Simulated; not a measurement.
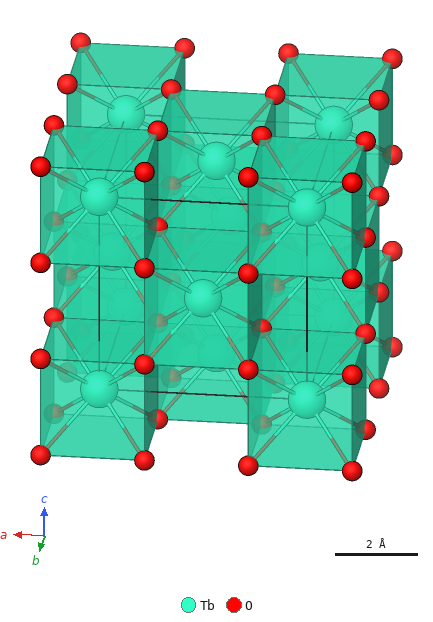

Figure 1. The structure (polyhedral view of the cell 2 times as large as that of the calculation, set on its symmetry axes, seen at an oblique angle; polyhedra are completed across the faces of the cell).

**Single-point calculation of TbO2**

The run: single-point calculation of TbO2 (Fm-3m, 6 atoms in the cell). Method and program: DFT, r2SCAN, plane waves, PAW, spin-polarised.

The structure is a generated one, with these elements put on the sites of a known structure type; it need not be a known phase. The run did not end well.

The program's output
```
Warning: where an SCF of this run starts from atoms to list the orders of its open shells, Tb (site 0, from 0) starts with 5.55 μB on its 4f shell and 0.55 μB on its 5d shell, in the place of the 6.40 μB that the deck gives it: its open shells can hold no more by Hund's first rule. To start from spheres of the given moment, type scf.initial_density.shell_occupations: []
Warning: where an SCF of this run starts from atoms to list the orders of its open shells, Tb (site 1, from 0) starts with -5.55 μB on its 4f shell and -0.55 μB on its 5d shell, in the place of the -6.40 μB that the deck gives it: its open shells can hold no more by Hund's first rule. To start from spheres of the given moment, type scf.initial_density.shell_occupations: []
Engine: dft, aarch64-unknown-linux-gnu
Pseudopotentials: kind: paw
Pseudopotential: Tb, paw, valence charge 19, recommended cutoff 500 eV (meta_gga), Tb.paw
Pseudopotential: O, paw, valence charge 6, recommended cutoff 500 eV (meta_gga), O.paw
Functional definition: r2SCAN
  parameter k0 = 0.174
  parameter k1 = 0.065
  parameter a1 = 4.9479
  exchange = r2scan_x(k0 = k0, k1 = k1, a1 = a1)
  correlation = r2scan_c
Crystal: 6 atoms, lattice volume = 67.568 Å³
Basis set: ecut = 500 eV, 1715 PW (Γ), exchange–correlation on 108×108×160 points (64 copies of the dense FFT grid, shifted against one another)
Bands: 45, of which v1, the nominal top of the filled ones, is band 31 counted from 1 (30 counted from 0)
Symmetry: 16 space group operations
Space group: P4/mmm (ITA 123), of the structure as read, at distance tolerance 4.1e-5 Å
Magnetic group: BNS 123.350 (UNI 1010), of the structure as read, at distance tolerance 4.1e-5 Å
k-points: 18 of 100
Non-local potential: Tb, projectors of the file, l = 0: 3, l = 1: 2, l = 2: 2, l = 3: 3
Non-local potential: O, projectors of the file, l = 0: 2, l = 1: 2, l = 2: 1
PAW form: soft (Blöchl's): semilocal exchange-correlation on the pseudo side does not see the compensation charge
PAW frozen core: Tb, regenerated for the run's functional (the file was generated under x = pbe(κ = 0.804, μ = 0.2195149727645171), c = pbe(β = 0.06672455060314922))
PAW frozen core: O, regenerated for the run's functional (the file was generated under x = pbe(κ = 0.804, μ = 0.2195149727645171), c = pbe(β = 0.06672455060314922))
PAW one-centre angular grid: Tb, 2702 points (default); XC on 160 Gauss nodes
PAW one-centre angular grid: O, 302 points (default); XC on 160 Gauss nodes
Initial density: superposition of atomic densities (chi_scale 0.1, normalization cell)
Starting moments: Σ|m| = 12.8 μB on 2 of 6 sites
Starting magnetic order: antiferromagnet; a translation exchanges its spin sublattices: spin-degenerate at every k-point
Initial wavefunctions: pseudopotential atomic-orbital guess
Functional: x = r2scan, c = r2scan; τ floored in thin density (d = 2e-4 eV/Å³)
the translation (0.5, 0.5, 0.5) carries every atom to within crystal.symmetry.tolerance of an atom of its element with the starting moment reversed, but both spin channels are solved: the dense FFT box has an odd point count along it
SCF iter   1: F=—  HF=-22198.564710 eV  |F-HF|=—  |Δ(HF+E_count)|=         —  Δρ=1.51e-1 (↑1.51e-1 ↓1.51e-1)  dr2=3.58e1  dr2_τ=4.75e-1  dr2_m=5.63e0  M=0.000 μB ∫|m|=13.110 μB  β_m=0.30  ethr=3.10e-3  ⟨swp⟩=10.6  Hψ=19914  notcnv=0
Mixer restart at iter 1: flushing history
preconditioner: auto → Resta (q_TF=auto, 2.689 Å⁻¹)  ε∞=6.8  [insulator: Δε(μ)=1.525 eV  Ē_g=14.326 eV  σ=0.100 eV  W_gap=1.00  n_scr=20 (ndim 8)  ℏωp=34.4 eV  f_vac=0.000  D(μ)=0.01/eV (n_scr^D=0)  ε∞_Penn≈6.8]
spin=Collinear: Resta preconditioning applied to the charge; magnetization (m = ρ↑ − ρ↓) channel mixes plain (no charge-response kernel on spin).
SCF iter   2: F=—  HF=-22196.873627 eV  |F-HF|=—  |Δ(HF+E_count)|=    1.69e0  Δρ=8.41e-2 (↑8.41e-2 ↓8.41e-2)  dr2=9.04e0  dr2_τ=1.02e-1  dr2_m=2.48e0  M=0.000 μB ∫|m|=12.927 μB  β_m=0.30  ethr=3.10e-3  ⟨swp⟩=10.9  Hψ=17399  notcnv=0  κ⁻¹=1.0e0(r=1)
SCF iter   3: F=—  HF=-22197.274852 eV  |F-HF|=—  |Δ(HF+E_count)|=   4.01e-1  Δρ=3.84e-2 (↑3.84e-2 ↓3.84e-2)  dr2=1.26e0  dr2_τ=2.26e-2  dr2_m=5.38e-1  M=0.000 μB ∫|m|=12.958 μB  β_m=0.30  ethr=3.10e-3  ⟨swp⟩=9.7  Hψ=15371  notcnv=0  κ⁻¹=4.5e-2(r=2)
Error: did not converge after 3 iterations: onsite_residual = 1.87e0 (threshold 1.00e-7), under the density mixer `broyden`, which `scf.mixing.algorithm: auto` chose by the deck's other keys (type `scf.mixing.algorithm: broyden` to keep it); raise `scf.max_iter`, which need not help a stalled SCF, or adjust the mixing (`scf.mixing`) or, under a smearing, its width (`scf.occupations.width`, in either direction: another width is another result); this SCF holds its density and magnetisation to the symmetry operations that it keeps, and cannot end on a state that breaks one of them: if the state sought breaks one, re-run with `crystal.symmetry.detect: false`, without `crystal.symmetry.time_reversal: true`, on a non-collinear deck whose state breaks time reversal, with `crystal.symmetry.time_reversal: false` beside it (there exact exchange or a DFT+U term alone can polarise the run; a magnetic state wants starting moments), where the deck allows it (that run may end on another state, and need not converge either); the iterations of this SCF solved its open shells (`scf.mixing.spin_hold`): under `scf.lower_state_search: off` none does, but the run then seeks no lower state either and can end higher; this run sums exchange and correlation on more points than the dense box has (`basis.xc_grid`), where a deck that converges on the dense box may not converge: try another level (where the key is left out runs that use forces, runs that use the stress, dielectric runs by a finite field, finite-displacement phonons, runs of phonons.displacement_patterns under a GGA or a meta-GGA, phonons by method: dfpt, dielectric runs by the response, runs on support functions, runs on PAW files under a meta-GGA or a hybrid on one, runs at kind: all_electron or under a hybrid on a GGA, runs under a text's formulas of a gradient, and runs on PAW files that evaluate rPW86 or Becke's exchange or LYP's correlation can take a finer level, which can go by the root key accuracy; a number is taken as typed), or, where it is served, `1`, the dense box, on which forces and the stress change with where the atoms sit on the grid; a lower level also moves a field's Born charges, by the response (dielectric, § Limitations, in the input reference) or by a finite field; under a meta-GGA, try another mixer (`scf.mixing.algorithm: anderson`); mind that the stability of the state on which such a run converges can go unchecked at the default of `scf.lower_state_search`; see `basis.xc_grid`, Limitations
```

This output came from the following input.

Input file
```yaml
crystal:
  lattice:
    - [2.56582042, 2.56582042, 0.0]
    - [-2.56582042, 2.56582042, 0.0]
    - [0.0, 0.0, 5.13164084]
  atoms:
    - { symbol: Tb, position: [0.0, 0.0, 0.0], spin: 6.4 }
    - { symbol: Tb, position: [0.5, 0.5, 0.5], spin: -6.4 }
    - { symbol: O, position: [0.5, 0.0, 0.25] }
    - { symbol: O, position: [0.0, 0.5, 0.75] }
    - { symbol: O, position: [0.5, 0.0, 0.75] }
    - { symbol: O, position: [0.0, 0.5, 0.25] }
kpoints:
  mp_grid: { grid: [5, 5, 4], shift: [0, 0, 0] }
magnetization:
  spin_polarized: true
scf:
  occupations: { method: fermi_dirac }
  max_iter: 3
hamiltonian:
  pseudopotentials: { kind: paw }
  xc: r2scan
basis:
  ecutwfc: 500
output:
  forces: true
  stress: true
  eigenvalues: true
```

Launch command:
```bash
dft run input.yaml --threads 1 --pin off --max-ram 2560MiB --backend cpu --events-out ev --progress --plain --runs-dir out
```

What the run reported

```json
{"quantity": "outcome", "value": "not converged"}
{"quantity": "space group (tolerance 0.01 Å)", "value": "Fm-3m (225)"}
{"quantity": "hardware", "value": "1 thread of Arm Neoverse V2, 24 GiB of memory available, shared host"}
{"quantity": "wall time", "value": "18 s"}
{"quantity": "peak memory", "value": "0.5 GiB"}
```

Diagnosis

This input holds a deliberate fault: too few SCF iterations. The cap is below what the field needs. The run did not converge: “did not converge after 3 iterations: onsite_residual = 1.87e0 (threshold 1.00e-7), under the density mixer `broyden`, which `scf.mixing.algorithm: auto` chose by the deck's other keys (type `scf.mixing.algorithm: broyden` to keep it) …” Its last values are not results.
